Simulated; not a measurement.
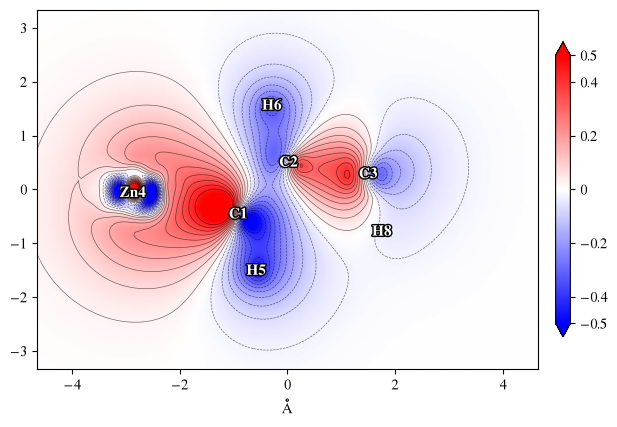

The picture shows: C₃H₅Zn (doublet). The HOMO−1 (β) on the plane of atoms Zn4, C1 and H5 (values in Å⁻³ᐟ²; the overall sign is arbitrary).

Geometry: PBE0-D3(BJ)/def2-SVP.

Computed with isolated molecule in a Gaussian basis; Kohn-Sham density functional theory, functional PBE0.

```yaml
atoms:
  - { symbol: C, position_ang: [-0.1275, 1.2612, 0.0691] }
  - { symbol: C, position_ang: [-0.2820, 0.3145, 1.0042] }
  - { symbol: C, position_ang: [-0.0133, -1.1477, 0.8288] }
  - { symbol: Zn, position_ang: [-0.5164, 3.1881, 0.4123] }
  - { symbol: H, position_ang: [0.2294, 0.9534, -0.9268] }
  - { symbol: H, position_ang: [-0.6374, 0.5947, 2.0081] }
  - { symbol: H, position_ang: [-0.9218, -1.7436, 1.0219] }
  - { symbol: H, position_ang: [0.3389, -1.3752, -0.1882] }
  - { symbol: H, position_ang: [0.7480, -1.4996, 1.5458] }
```

**Describe this orbital and give its energy.**

By Hirshfeld shares it lies mainly on Zn4 (about 40 %), C1 (about 30 %), C2 (about 10 %), H5 (about 5 %) and C3 (about 5 %). Its energy is −7.87 eV.

Cost: the run behind this (9 atoms in its input) took 13 s of wall time on 2 threads of Intel Xeon at 2.5 GHz (Skylake/Cascade Lake). The command was `dft run input.yaml --threads 2 --pin off --max-ram 4350MiB --events-out events.jsonl --progress --plain --runs-dir runs`. The host was shared, so the time is rough. The program was a development build.
